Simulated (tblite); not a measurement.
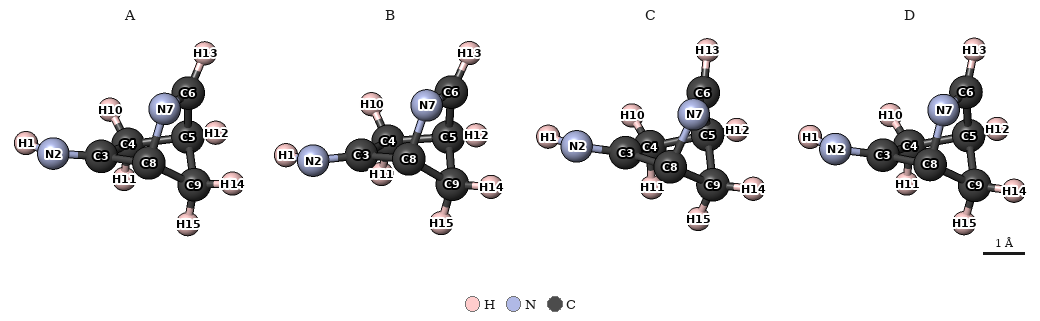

4 geometries from one relaxation of C6H7N2 (multiplicity 2), in shuffled order. The picture is a ball-and-stick view, seen at a tilt.

Level of theory: tblite, GFN2-xTB geometry optimisation, gas phase. 

Q: Put them in the order of the run, from the start to the converged end.

A: C, D, A, B. They are steps 0, 8, 21, 51, at +1.022 eV, +0.177 eV, +0.043 eV relative to the last. Over 51 geometry steps the energy falls by 1.022 eV. The largest move after the best rigid fit is that of H13, 0.55 Å. By element the largest moves are H 0.55 Å, N 0.37 Å, C 0.21 Å. Some distances before and after: N7–C8 1.460 → 1.417 Å, C3–C4 1.500 → 1.540 Å, C5–C6 1.481 → 1.518 Å, C6–N7 1.303 → 1.271 Å. Bond angles that change, for instance: N7–C8–C9 97.0° → 104.6°, H10–C4–H11 116.1° → 109.1°, C5–C9–H15 108.2° → 114.5°. Groups turn about C6–N7 by about 25°, C3–C4 by about 25°, N7–C8 by about 20°.

Run time: the GFN2-xTB geometry optimisation behind this (15 atoms in its input) took 0.84 s of wall time on one thread of Intel Xeon at 2.5 GHz, with a peak memory of 0.18 GiB. The host was shared, so the time is rough.
